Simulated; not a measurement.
Run report: Co2Cl, single-point calculation (part 1 of 2)

System: Co2Cl (Fd-3m, 6 atoms in the cell).
Method: DFT PBE, scalar-relativistic, plane waves, PAW, spin-polarised.

The structure was made by swapping elements on the sites of another compound; it need not be a known phase. It belongs to a series of runs on one base structure; here: cubic Laves (C15) type (Fd-3m, No. 227); cell x1. Figures and captions count atoms from 1; the log counts them from 0 in places.

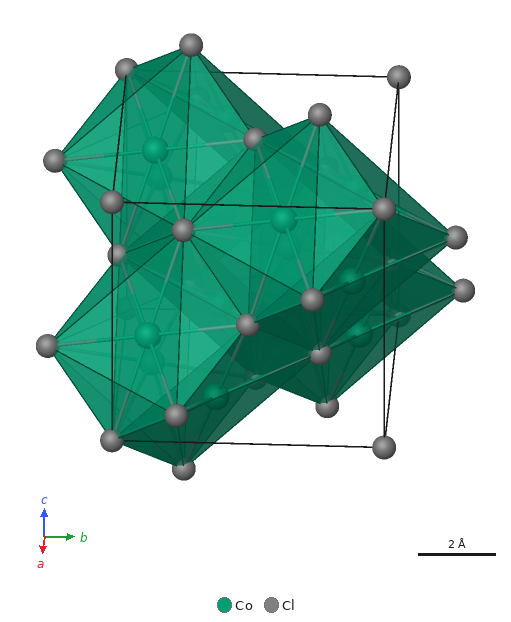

Figure 1. The structure (polyhedral view of the cell 4 times as large as that of the calculation, set on its symmetry axes, seen at an oblique angle; polyhedra are completed across the faces of the cell).

Input file:
```yaml
crystal:
  lattice:
    - [0.0, 3.5693279663, 3.5693279663]
    - [3.5693279663, 0.0, 3.5693279663]
    - [3.5693279663, 3.5693279663, 0.0]
  atoms:
    - { symbol: Co, position: [0.625, 0.625, 0.625], spin: 2.46 }
    - { symbol: Co, position: [0.125, 0.625, 0.625], spin: 2.46 }
    - { symbol: Co, position: [0.625, 0.625, 0.125], spin: 2.46 }
    - { symbol: Co, position: [0.625, 0.125, 0.625], spin: 2.46 }
    - { symbol: Cl, position: [0.0, 0.0, 1.0], spin: 0.33 }
    - { symbol: Cl, position: [0.25, 0.25, 0.25], spin: 0.33 }
basis:
  ecutwfc: 420
kpoints:
  mp_grid: { grid: [6, 6, 6] }
hamiltonian:
  xc: pbe
scf:
  occupations: { method: gaussian, width: 0.1 }
output:
  forces: true
  stress: true
  eigenvalues: true
  populations: true
magnetization:
  spin_polarized: true
```

Machine: 1 thread of Intel Xeon (Granite Rapids), 192 GiB of memory available, shared host.

Launched with:
```bash
dft run input.yaml --threads 1 --pin off --max-ram 2560MiB --backend cpu --events-out ev --progress --plain --runs-dir out
```

Output:
```
Engine: dft, x86_64-unknown-linux-gnu
Pseudopotentials: kind: paw
Pseudopotential: Co, paw, valence charge 17, recommended cutoff 420 eV (normal), Co.paw
Pseudopotential: Cl, paw, valence charge 7, recommended cutoff 420 eV (normal), Cl.paw
Functional definition: PBE
  parameter kappa = 0.804
  parameter beta = 0.06672455060314922
  exchange = pbe_x(kappa = kappa, mu = beta*pi^2/3)
  correlation = pbe_c(beta = beta)
Crystal: 6 atoms, lattice volume = 90.947 Å³
Basis set: ecut = 420 eV, 1807 PW (Γ), exchange–correlation on 72×72×72 points (8 copies of the dense FFT grid, shifted against one another)
Bands: 56, of which v1, the nominal top of the filled ones, is band 41 counted from 1 (40 counted from 0)
Symmetry: 48 space group operations
Space group: Fd-3m (ITA 227), of the structure as read, at distance tolerance 4.5e-5 Å
Magnetic group: BNS 227.128 (UNI 1630), of the structure as read, at distance tolerance 4.5e-5 Å
k-points: 16 of 216
Non-local potential: Co, projectors of the file, l = 0: 3, l = 1: 2, l = 2: 3, l = 3: 1
Non-local potential: Cl, projectors of the file, l = 0: 2, l = 1: 2, l = 2: 2
PAW form: soft (Blöchl's): semilocal exchange-correlation on the pseudo side does not see the compensation charge
PAW one-centre angular grid: Co, 590 points (default); XC on 64 Gauss nodes
PAW one-centre angular grid: Cl, 110 points (default); XC on 64 Gauss nodes
Initial density: superposition of atomic densities (chi_scale 0.1, normalization cell, long waves kept (reshape's long-wave potential 0.03 eV rms))
Starting moments: Σ|m| = 10.5 μB on 6 of 6 sites
Initial wavefunctions: pseudopotential atomic-orbital guess
Functional: x = pbe(κ = 0.804, μ = 0.2195149727645171), c = pbe(β = 0.06672455060314922)
SCF iter   1: F=—  HF=-22659.545098 eV  |F-HF|=—  |Δ(HF+E_count)|=         —  Δρ=1.23e-1 (↑6.15e-2 ↓1.23e-1)  dr2=4.53e1  dr2_m=1.12e0  M=8.192 μB ∫|m|=8.245 μB  β_m=0.30  ethr=3.10e-3  ⟨swp⟩=7.1  Hψ=6613  notcnv=0  defer=11
Mixer restart at iter 1: flushing history
preconditioner: auto → Kerker (q_TF=auto, 2.682 Å⁻¹)  [metal: Δε(μ)=0.004 eV  Ē_g=8.302 eV  σ=0.100 eV  W_gap=0.02  n_scr=26 (ndim 8)  ℏωp=27.5 eV  f_vac=0.000  D(μ)=16.89/eV (n_scr^D=306)]
spin=Collinear: Kerker preconditioning applied to the charge; magnetization (m = ρ↑ − ρ↓) channel mixes plain (no charge-response kernel on spin).
SCF iter   2: F=—  HF=-22661.863307 eV  |F-HF|=—  |Δ(HF+E_count)|=    2.32e0  Δρ=6.08e-2 (↑3.28e-2 ↓6.08e-2)  dr2=2.10e1  dr2_m=3.08e-1  M=8.713 μB ∫|m|=8.783 μB  β_m=0.45  ethr=3.10e-3  ⟨swp⟩=3.0  Hψ=4049  notcnv=0  defer=144
SCF iter   3: F=—  HF=-22660.004108 eV  |F-HF|=—  |Δ(HF+E_count)|=    1.86e0  Δρ=2.85e-2 (↑2.15e-2 ↓2.85e-2)  dr2=7.35e0  dr2_m=2.94e-2  M=8.741 μB ∫|m|=8.826 μB  β_m=0.54  ethr=3.10e-3  ⟨swp⟩=3.0  Hψ=3373  notcnv=0  defer=143
SCF iter   4: F=—  HF=-22657.395998 eV  |F-HF|=—  |Δ(HF+E_count)|=    2.61e0  Δρ=3.87e-2 (↑1.59e-2 ↓3.87e-2)  dr2=1.37e0  dr2_m=1.93e-1  M=9.164 μB ∫|m|=9.305 μB  β_m=0.77  ethr=3.10e-3  ⟨swp⟩=3.0  Hψ=3350  notcnv=0  defer=148
SCF iter   5: F=—  HF=-22659.111336 eV  |F-HF|=—  |Δ(HF+E_count)|=    1.72e0  Δρ=9.80e-3 (↑9.80e-3 ↓9.03e-3)  dr2=1.42e-1  dr2_m=5.82e-2  M=9.602 μB ∫|m|=9.697 μB  β_m=0.88  ethr=1.67e-3  ⟨swp⟩=3.0  Hψ=3395  notcnv=0  defer=145
SCF iter   6: F=—  HF=-22659.150606 eV  |F-HF|=—  |Δ(HF+E_count)|=   3.93e-2  Δρ=3.28e-3 (↑1.78e-3 ↓3.28e-3)  dr2=2.20e-2  dr2_m=1.03e-3  M=9.724 μB ∫|m|=9.807 μB  β_m=0.92  ethr=1.73e-4  ⟨swp⟩=2.2  Hψ=3121  notcnv=0  defer=145
SCF iter   7: F=—  HF=-22659.148348 eV  |F-HF|=—  |Δ(HF+E_count)|=   2.26e-3  Δρ=1.40e-3 (↑1.40e-3 ↓1.39e-3)  dr2=5.37e-3  dr2_m=1.88e-4  M=9.732 μB ∫|m|=9.813 μB  β_m=0.96  ethr=2.69e-5  ⟨swp⟩=1.0  Hψ=1792  notcnv=0  defer=145
SCF iter   8: F=—  HF=-22659.147948 eV  |F-HF|=—  |Δ(HF+E_count)|=   4.00e-4  Δρ=4.82e-4 (↑4.82e-4 ↓2.47e-4)  dr2=1.08e-4  dr2_m=6.72e-5  M=9.746 μB ∫|m|=9.823 μB  β_m=0.98  ethr=6.54e-6  ⟨swp⟩=2.1  Hψ=2241  notcnv=0  defer=145
SCF iter   9: F=—  HF=-22659.147998 eV  |F-HF|=—  |Δ(HF+E_count)|=   4.92e-5  Δρ=1.53e-4 (↑6.52e-5 ↓1.53e-4)  dr2=1.96e-5  dr2_m=1.97e-6  M=9.744 μB ∫|m|=9.820 μB  β_m=0.99  ethr=1.32e-7  ⟨swp⟩=2.0  Hψ=2585  notcnv=0  defer=145
SCF iter  10: F=—  HF=-22659.148001 eV  |F-HF|=—  |Δ(HF+E_count)|=   3.34e-6  Δρ=4.22e-5 (↑3.40e-5 ↓4.22e-5)  dr2=3.81e-6  dr2_m=6.18e-8  M=9.743 μB ∫|m|=9.820 μB  β_m=0.99  ethr=2.39e-8  ⟨swp⟩=1.6  Hψ=2155  notcnv=0  defer=145
SCF iter  11: F=—  HF=-22659.148000 eV  |F-HF|=—  |Δ(HF+E_count)|=   4.99e-7  Δρ=1.79e-5 (↑5.48e-6 ↓1.79e-5)  dr2=2.65e-7  dr2_m=4.07e-8  M=9.744 μB ∫|m|=9.820 μB  β_m=0.97  ethr=4.65e-9  ⟨swp⟩=2.0  Hψ=2251  notcnv=0  defer=145
SCF iter  12: F=—  HF=-22659.148000 eV  |F-HF|=—  |Δ(HF+E_count)|=   1.93e-8  Δρ=6.15e-6 (↑3.02e-6 ↓6.15e-6)  dr2=3.87e-8  dr2_m=2.76e-9  M=9.744 μB ∫|m|=9.820 μB  β_m=0.98  ethr=3.24e-10  ⟨swp⟩=2.0  Hψ=2052  notcnv=0  defer=145
SCF iter  13: F=-22659.148000 eV  HF=-22659.148000 eV  |F-HF|=1.06e-10  |Δ(HF+E_count)|=   2.25e-9  Δρ=6.09e-7 (↑2.94e-7 ↓6.09e-7)  dr2=3.50e-10  dr2_m=4.81e-11  M=9.744 μB ∫|m|=9.820 μB  ethr=4.71e-11  ⟨swp⟩=9.0  Hψ=7388  notcnv=0
SCF 1 converged in 13 iterations: F = -22659.148000 eV  dr2 = 3.50e-10
  greatest PAW one-centre occupation: 1.002 electrons in one spin orbital (limit 2), on the Co atom at site 3 (counted from 0), in its partial waves of l = 1
Symmetry: 16 space group operations
k-points: 30 of 216
Initial density: read from a saved state, or passed on in memory by an earlier SCF of this step, an earlier step, the calling program or the single point that the run made first
Starting moments: Σ|m| = 10.5 μB on 6 of 6 sites; this step starts from the density that it was given
Initial wavefunctions: those read from a saved state, or passed on in memory by an earlier step or the calling program
iter 1 solved again at ethr=1.00e-12 eV; its pass at ethr=1.22e-6 eV (dr2=3.48e-10 eV) is discarded
SCF iter   1: F=—  HF=-22659.148000 eV  |F-HF|=—  |Δ(HF+E_count)|=         —  Δρ=6.09e-7 (↑2.93e-7 ↓6.09e-7)  dr2=3.48e-10  dr2_m=4.81e-11  M=9.744 μB ∫|m|=9.820 μB  ethr=1.00e-12  ⟨swp⟩=1.0  Hψ=14182  notcnv=0
preconditioner: auto → Kerker (q_TF=auto, 2.682 Å⁻¹)  [metal: Δε(μ)=0.008 eV  Ē_g=8.603 eV  σ=0.100 eV  W_gap=0.04  n_scr=26 (ndim 8)  ℏωp=27.5 eV  f_vac=0.000  D(μ)=10.77/eV (n_scr^D=168)]
spin=Collinear: Kerker preconditioning applied to the charge; magnetization (m = ρ↑ − ρ↓) channel mixes plain (no charge-response kernel on spin).
SCF iter   2: F=—  HF=-22659.157394 eV  |F-HF|=—  |Δ(HF+E_count)|=   9.39e-3  Δρ=4.29e-4 (↑4.29e-4 ↓4.01e-4)  dr2=8.32e-5  dr2_m=1.00e-4  M=9.732 μB ∫|m|=9.807 μB  ethr=1.22e-6  ⟨swp⟩=1.0  Hψ=12070  notcnv=0
SCF iter   3: F=—  HF=-22659.158497 eV  |F-HF|=—  |Δ(HF+E_count)|=   1.10e-3  Δρ=3.26e-5 (↑2.28e-5 ↓3.26e-5)  dr2=1.46e-6  dr2_m=1.60e-7  M=9.722 μB ∫|m|=9.796 μB  ethr=3.60e-7  ⟨swp⟩=1.0  Hψ=7944  notcnv=0
SCF iter   4: F=—  HF=-22659.158497 eV  |F-HF|=—  |Δ(HF+E_count)|=   1.54e-7  Δρ=6.75e-6 (↑3.84e-6 ↓6.75e-6)  dr2=4.57e-8  dr2_m=4.01e-9  M=9.722 μB ∫|m|=9.796 μB  ethr=1.22e-10  ⟨swp⟩=2.0  Hψ=9549  notcnv=0
SCF iter   5: F=-22659.158497 eV  HF=-22659.158497 eV  |F-HF|=4.57e-9  |Δ(HF+E_count)|=   1.15e-8  Δρ=1.67e-6 (↑1.27e-6 ↓1.67e-6)  dr2=4.01e-9  dr2_m=9.50e-11  M=9.722 μB ∫|m|=9.796 μB  ethr=1.08e-10  ⟨swp⟩=1.0  Hψ=7761  notcnv=0
SCF iter   6: F=-22659.158497 eV  HF=-22659.158497 eV  |F-HF|=4.63e-9  |Δ(HF+E_count)|=  2.18e-11  Δρ=1.69e-6 (↑1.29e-6 ↓1.69e-6)  dr2=4.06e-9  dr2_m=9.85e-11  M=9.722 μB ∫|m|=9.796 μB  ethr=4.89e-12  ⟨swp⟩=1.0  Hψ=9479  notcnv=0
SCF 2 converged in 6 iterations: F = -22659.158497 eV  dr2 = 4.06e-9
iter 1 solved again at ethr=4.93e-12 eV; its pass at ethr=3.10e-3 eV (dr2=4.04e-9 eV) is discarded
SCF iter   1: F=—  HF=-22659.158497 eV  |F-HF|=—  |Δ(HF+E_count)|=         —  Δρ=1.69e-6 (↑1.28e-6 ↓1.69e-6)  dr2=4.05e-9  dr2_m=9.89e-11  M=9.722 μB ∫|m|=9.796 μB  β_m=0.30  ethr=4.93e-12  ⟨swp⟩=1.3  Hψ=10763  notcnv=0
preconditioner: auto → Kerker (q_TF=auto, 2.682 Å⁻¹)  [metal: Δε(μ)=0.009 eV  Ē_g=8.639 eV  σ=0.100 eV  W_gap=0.05  n_scr=26 (ndim 8)  ℏωp=27.5 eV  f_vac=0.000  D(μ)=7.96/eV (n_scr^D=112)]
spin=Collinear: Kerker preconditioning applied to the charge; magnetization (m = ρ↑ − ρ↓) channel mixes plain (no charge-response kernel on spin).
SCF iter   2: F=-22659.158497 eV  HF=-22659.158497 eV  |F-HF|=1.60e-10  |Δ(HF+E_count)|=  8.40e-10  Δρ=7.20e-7 (↑2.35e-7 ↓7.20e-7)  dr2=3.65e-10  dr2_m=1.55e-10  M=9.722 μB ∫|m|=9.796 μB  ethr=4.93e-12  ⟨swp⟩=4.7  Hψ=8027  notcnv=0
SCF 3 converged in 2 iterations: F = -22659.158497 eV  dr2 = 3.65e-10
  greatest PAW one-centre occupation: 1.002 electrons in one spin orbital (limit 2), on the Co atom at site 0 (counted from 0), in its partial waves of l = 1
Symmetry: 8 space group operations
k-points: 36 of 216
iter 1 solved again at ethr=3.94e-12 eV; its pass at ethr=1.22e-6 eV (dr2=3.23e-9 eV) is discarded
```

The PBE single point behind this (6 atoms in its input) took 2.1 min on one thread of Intel Xeon 6975P-C (Granite Rapids). The machine was shared, so the time is rough. The program was a development build.
